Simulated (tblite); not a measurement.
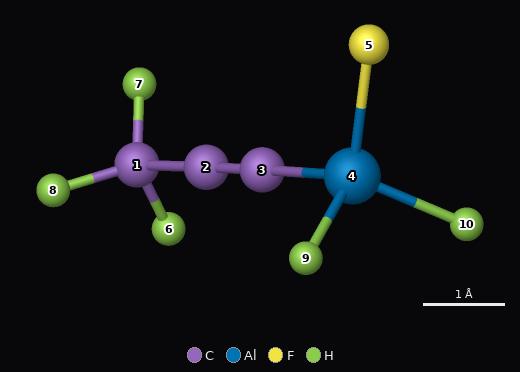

**Figure 1.** The input geometry (ball-and-stick view, seen at a tilt; atoms are numbered from 1 in the order of the input). Sticks mark near contacts. Bond lengths as drawn: Al–C 1.95 Å, Al–F 1.80 Å, Al–H 1.60 to 1.61 Å, C–C 1.21 to 1.47 Å and C–H 1.11 Å.

# C₃H₅AlF: polarizability calculation

- system: C₃H₅AlF, multiplicity 2
- method: GFN1-xTB, R-SCC, ALPB solvent acetonitrile (tblite 0.8.0)

The input (job.py):
```python
"""GFN1-xTB finite-field polarizability"""
import json
import numpy as np
from tblite.interface import Calculator
from tblite.library import ffi
from rdkit import Chem
from rdkit.Chem import AllChem

m = Chem.AddHs(Chem.MolFromSmiles('CC#[C][AlH2-][F]'))
AllChem.EmbedMolecule(m, randomSeed=1731)
symbols = [a.GetSymbol() for a in m.GetAtoms()]
numbers = np.array([a.GetAtomicNum() for a in m.GetAtoms()])
positions = m.GetConformer().GetPositions() / 0.52917721

def dipole(field):
    xtb = Calculator("GFN1-xTB", numbers, positions, charge=0, uhf=1)
    xtb.set("verbosity", 0)
    xtb.set("accuracy", 0.01)
    xtb.add("alpb-solvation", "acetonitrile")
    xtb.add("electric-field", ffi.new("double[3]", list(field)))
    return xtb.singlepoint()

F = 0.002  # field step, atomic units
wfn = dipole([0.0, 0.0, 0.0])
alpha = np.array([(dipole(F * v).get('dipole') - dipole(-F * v).get('dipole')) / (2 * F) for v in np.eye(3)])
print(f"E = {wfn.get('energy'):.8f} Eh")
print("polarizability tensor (bohr^3)")
for row in alpha:
    print("".join(f"{v:12.4f}" for v in row))
w = np.linalg.eigvalsh((alpha + alpha.T) / 2)
print("principal values", np.round(w, 3), " isotropic %.3f" % w.mean())
out = {k: np.asarray(wfn.get(k)).tolist() for k in ("energy", "gradient", "charges", "dipole", "orbital-energies", "orbital-occupations")}
out.update(symbols=symbols, positions=(positions * 0.529177210903).tolist(), alpha=alpha.tolist())
json.dump(out, open("results.json", "w"))
```

Hardware: 1 thread of Arm Neoverse V2, 128 GiB of memory available, shared host.

Launch command:
```bash
python job.py
```

Log:
```
[17:31:18] UFFTYPER: Unrecognized charge state for atom: 3
E = -15.39700678 Eh
polarizability tensor (bohr^3)
    251.3525      0.0088      7.0608
      0.0300     48.1268      3.9474
      7.0603      3.9419     95.2025
principal values [ 47.797  95.214 251.671]  isotropic 131.561
```

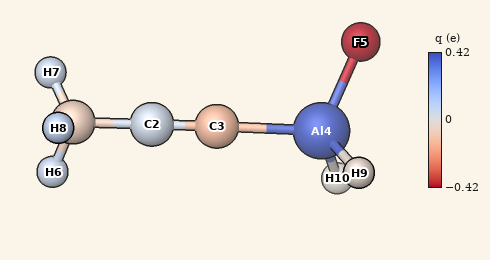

**Figure 2.** Mulliken charges, as the colour of each atom (ball-and-stick view, seen at a tilt; atoms are numbered from 1 in the order of the input). By element: C −0.13 to +0.05, Al +0.38, F −0.40 and H −0.03 to +0.07 e.

Results in brief:

| quantity | value |
| --- | --- |
| outcome | converged |
| total energy | −15.397007 hartree |
| basis functions | 35 |
| largest force | 2.397 eV/Å |
| dipole moment | 5.64 D |
| peak memory | 0.11 GiB |

Run time: the tblite run behind this (10 atoms in its input) took 0.3 s on one thread of Arm Neoverse V2. The machine was shared with other jobs, which can slow a run.
